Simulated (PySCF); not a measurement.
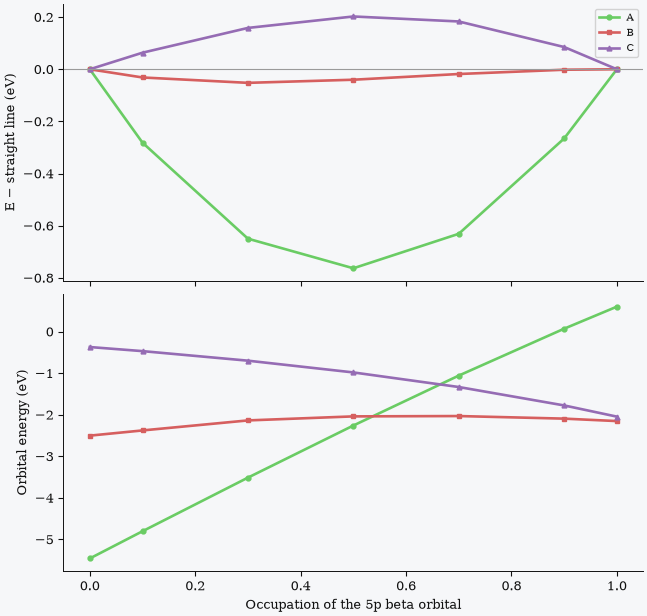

One 5p beta orbital of Te⁻ ([Kr] 4d¹⁰ 5s² 5p⁵) is emptied in steps. The plot gives the energy less the straight line between the integer ends; the lower panel gives the orbital energy. PySCF, def2-TZVPPD with a 28-electron core potential, unrestricted single determinants, no spin-orbit coupling. The curves are HF, LDA and wB97X in some order.

Which curve is which method, and what does its shape mean?

A is LDA: convex (delocalisation error), largest departure −0.76 eV, removal energy 2.314 eV, orbital energy from 0.601 eV when full to −5.46 eV when empty; B is wB97X: S-shaped, convex at low filling and concave at high, largest departure −0.052 eV, removal energy 2.138 eV, orbital energy from −2.15 eV when full to −2.50 eV when empty; C is HF: concave (localisation error), largest departure 0.20 eV, removal energy 1.054 eV, orbital energy from −2.04 eV when full to −0.370 eV when empty. The measured removal energy is 1.971 eV. The exact energy is a straight line between whole electron numbers.
